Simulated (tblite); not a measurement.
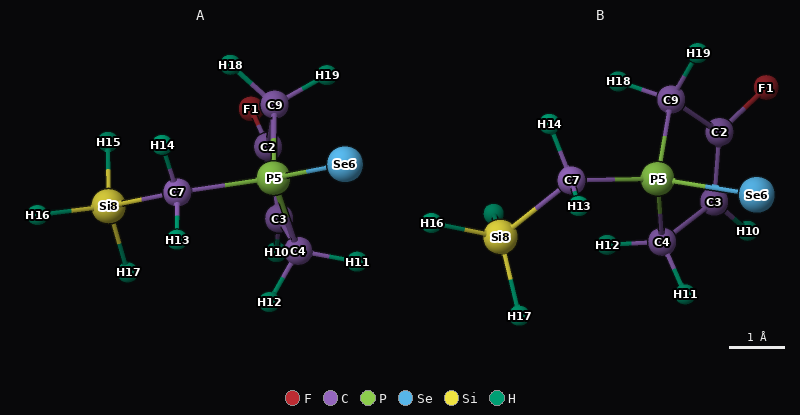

Two geometries of C$_{5}$H$_{10}$FPSeSi, drawn at one scale. One is the start of a relaxation, the other its converged end. A ball-and-stick model, seen at a tilt.

Computed with tblite, GFN2-xTB geometry optimisation, gas phase. 

Which geometry has the lower energy?

Answer. Structure A is the relaxed one. The energy falls by 92.6 kJ/mol in 190 geometry steps. The atom that moves furthest after the best rigid fit is F1 (2.20 Å). Largest moves by element: F 2.20 Å, H 1.95 Å, Se 1.26 Å, C 0.99 Å, Si 0.86 Å, P 0.43 Å. Some distances before and after: P5–Se6 2.004 → 2.086 Å, P5–C7 1.775 → 1.825 Å, P5–C9 1.804 → 1.852 Å, F1–C2 1.388 → 1.345 Å. Among the angles between lasting bonds that change: C4–P5–Se6 100.4° → 116.2°, Se6–P5–C9 103.2° → 115.9°, Se6–P5–C7 127.3° → 115.9°. Among other motions, torsion angles change about P5–C9 by about 65°, C4–P5 by about 60°, C2–C9 by about 45°.

Run time: the GFN2-xTB geometry optimisation behind this (19 atoms in its input) took 9.6 s (wall time) on one thread of Intel Xeon at 2.5 GHz, with a peak memory of 0.18 GiB. The host was shared with other jobs.
